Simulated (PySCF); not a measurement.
## Geometry relaxation, with input and output: H$_{2}$

H$_{2}$, computed with RKS PBE0-D4/def2-TZVP, density fitting (PySCF 2.14.0).

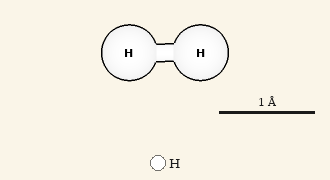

Figure 1. The structure as given in the input (ball-and-stick view, seen on its broad side). Bond lengths as drawn: H–H 0.75 Å.

## Input
```python
import json, numpy as np
from pyscf import gto, scf, dft, mp, cc
EV, BOHR = 27.211386245988, 0.529177210903
mol = gto.M(atom="""
H 1.084397 1.275879 1.718873
H 0.957588 1.596719 2.383659
""", basis="def2-tzvp", charge=0, spin=0, max_memory=8670, verbose=0)
def mean_field(mol, dm=None):
    mf = dft.RKS(mol, xc="pbe0").density_fit()
    mf.conv_tol = 1e-9; mf.grids.level = 4
    mf.kernel(dm0=dm)
    if not mf.converged: mf = mf.newton().run(mf.mo_coeff, mf.mo_occ)
    assert mf.converged
    return mf
def d4(mol):
    from pyscf.dispersion.dftd4 import DFTD4Dispersion
    real = gto.M(atom=[(mol.atom_pure_symbol(i), mol.atom_coord(i)) for i in range(2)], unit='B', charge=mol.charge, spin=None, basis='def2-svp', verbose=0)
    r = DFTD4Dispersion(real, xc="pbe0", atm=True).get_dispersion(grad=True); return r["energy"], r["gradient"]
def energy_and_gradient(mol, dm=None):
    mf = mean_field(mol, dm); e, g = d4(mol)
    return mf, (mf.e_tot + e) * EV, (mf.nuc_grad_method().kernel()[:2] + g) * EV / BOHR
out = {}
# rational-function steps on a BFGS-updated Hessian; the first Hessian (eV/A^2) comes from GFN2-xTB
H = np.load("h0.npy"); x = mol.atom_coords(unit="A").ravel(); dm = old = None; trust = 0.2; steps = []
for it in range(90):
    mol.set_geom_(x.reshape(-1, 3), unit="A"); mf, e, g = energy_and_gradient(mol, dm); g = g.ravel(); dm = mf.make_rdm1()
    print(f"relax step {it + 1}: E = {e:.6f} eV, largest force component {abs(g).max():.4f} eV/A", flush=True); steps.append([e, x.reshape(-1, 3).tolist(), (-g).reshape(-1, 3).tolist()])
    if abs(g).max() < 0.008: out['converged'] = True; break
    if old is not None:
        s, z = x - old[0], g - old[1]
        if s @ z > 1e-8: H = H + np.outer(z, z) / (s @ z) - np.outer(H @ s, H @ s) / (s @ H @ s)
        trust = max(0.03, trust / 2) if e > old[2] + 1e-4 else min(0.35, trust * 1.3)
    w, V = np.linalg.eigh(H); w = np.maximum(abs(w), 0.08); f = V.T @ g; M = np.diag(np.append(w, 0.0)); M[-1, :-1] = M[:-1, -1] = f
    dx = V @ (-f / (w - np.linalg.eigvalsh(M)[0])); big = np.linalg.norm(dx.reshape(-1, 3), axis=1).max(); dx *= min(1, trust / big)
    old = (x, g, e); x = x + dx
out.update(energy=e, forces=steps[-1][2], positions=steps[-1][1], steps=steps)
out['s2'] = mf.spin_square()[0]; out['nelec'] = mol.nelec
print(f"Total energy {out['energy']:.6f} eV, <S^2> {out['s2']:.4f}")
json.dump(out, open("out.json", "w"), default=float)
```

Run on 4 threads of Arm Neoverse V1, 23 GiB of memory available, shared host.

Launch command:
```bash
OMP_NUM_THREADS=4 python run.py
```

## The program's output
```
relax step 1: E = -31.790645 eV, largest force component 0.0932 eV/A
relax step 2: E = -31.790797 eV, largest force component 0.0126 eV/A
relax step 3: E = -31.790800 eV, largest force component 0.0001 eV/A
```

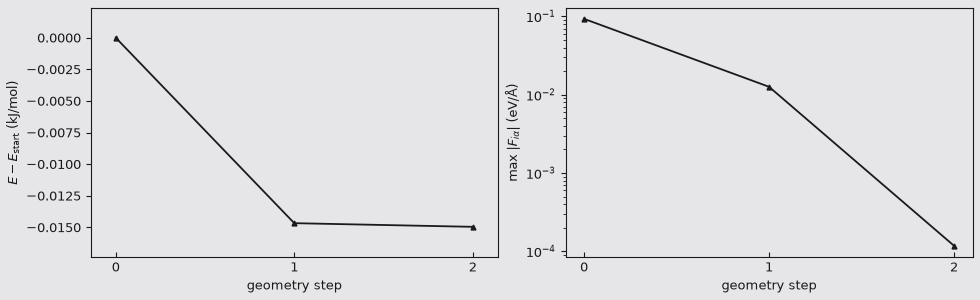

Figure 2. Progress of the relaxation, step by step (the first geometry is step 0 here and step 1 in the log). The energy falls by 0.01 kJ/mol in 2 geometry steps. The largest force component goes from 0.093 to 0.00012 eV/Å. The atoms keep their places after the best rigid fit (all moves are under 0.005 Å).

```
Total energy -31.790800 eV, <S^2> 0.0000
```

## Trajectory as extended XYZ (Å, eV, eV/Å), 3 frames, from step=1 to step=3
```
2
Properties=species:S:1:pos:R:3:forces:R:3 step=1 energy=-31.79065
H     1.0844    1.2759    1.7189   -0.0178   0.0450   0.0932
H     0.9576    1.5967    2.3837    0.0178  -0.0450  -0.0932
2
Properties=species:S:1:pos:R:3:forces:R:3 step=2 energy=-31.79080
H     1.0841    1.2766    1.7204    0.0024  -0.0061  -0.0126
H     0.9579    1.5960    2.3822   -0.0024   0.0061   0.0126
2
Properties=species:S:1:pos:R:3:forces:R:3 step=3 energy=-31.79080
H     1.0841    1.2765    1.7202    0.0000   0.0001   0.0001
H     0.9578    1.5961    2.3824    0.0000  -0.0001  -0.0001
```

## Summary

```csv
quantity,value
outcome,converged
total energy,−31.7908 eV
largest force (length of the vector) at the end,under 0.001 eV/Å
wall time,1.3 s (CPU time 1.7 s)
peak memory,0.16 GiB
```
